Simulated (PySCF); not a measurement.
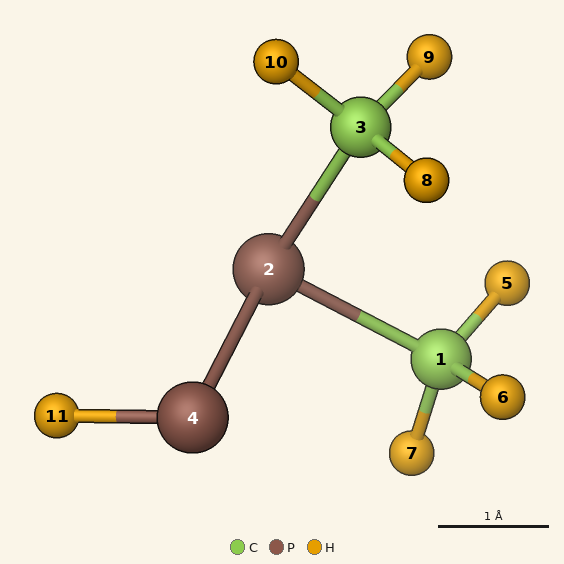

Atoms carry their numbers in the input. Charge −1, singlet. The geometry was computed by an optimisation with GFN2-xTB. No frequency run is at hand to confirm it as a minimum.

Give the bond lengths.

```json
{"bond": "C1–P2", "length (Å)": "1.867", "order": "single"}
{"bond": "C1–H5", "length (Å)": "1.092", "order": "single"}
{"bond": "C1–H6", "length (Å)": "1.092", "order": "single"}
{"bond": "C1–H7", "length (Å)": "1.090", "order": "single"}
{"bond": "P2–C3", "length (Å)": "1.868", "order": "single"}
{"bond": "P2–P4", "length (Å)": "2.112", "order": "single"}
{"bond": "C3–H8", "length (Å)": "1.091", "order": "single"}
{"bond": "C3–H9", "length (Å)": "1.092", "order": "single"}
{"bond": "C3–H10", "length (Å)": "1.090", "order": "single"}
{"bond": "P4–H11", "length (Å)": "1.361", "order": "single"}
```

The TDDFT PBE0/def2-SVPD run behind this (11 atoms in its input) took 8.8 s on one thread of Arm Neoverse V2, with a peak memory of 0.59 GiB. The host was shared with other jobs, which can slow a run.
